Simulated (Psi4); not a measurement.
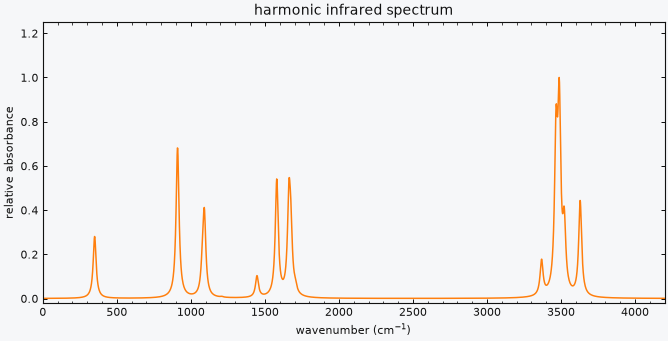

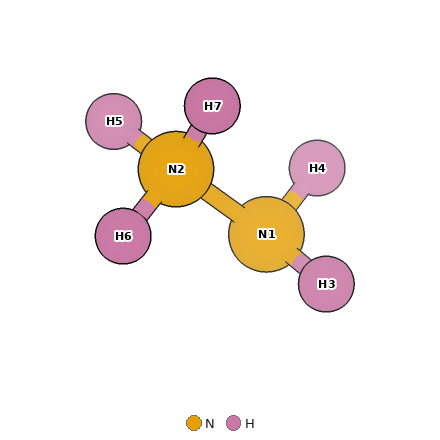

Infrared spectrum of N₂H₅⁺ (hydrazinium(1+)), SMILES N[NH3+]. Unscaled harmonic wavenumbers and double-harmonic intensities, M06-2X/6-31G(d,p), Psi4, at a geometry relaxed at this level, isolated molecule. Lorentzian lines of 24 cm⁻¹ full width. Close modes add up in the curve.

Which lines are the most intense?

3488.3 cm⁻¹ (160.0 km/mol), 910.0 cm⁻¹ (135.5 km/mol) and 3466.4 cm⁻¹ (132.4 km/mol).

Which is the highest mode?

3629.4 cm⁻¹ (85.6 km/mol).

List the modes.

| cm⁻¹ | km/mol |
| --- | --- |
| 350.0 | 55.7 |
| 910.0 | 135.5 |
| 1078.2 | 19.4 |
| 1090.9 | 71.7 |
| 1209.3 | 0.6 |
| 1446.4 | 19.2 |
| 1580.1 | 105.0 |
| 1662.5 | 82.1 |
| 1675.1 | 47.3 |
| 1705.3 | 5.1 |
| 3368.7 | 31.3 |
| 3466.4 | 132.4 |
| 3488.3 | 160.0 |
| 3521.9 | 57.0 |
| 3629.4 | 85.6 |

Caveats: double-zeta basis.

The Psi4 run behind this (7 atoms in its input) took 5.2 min on one thread of Intel Xeon Platinum 8259CL (Skylake/Cascade Lake). Command: `psi4 -i input.dat -o output.dat -n 1`. The host was shared, so the time is rough.
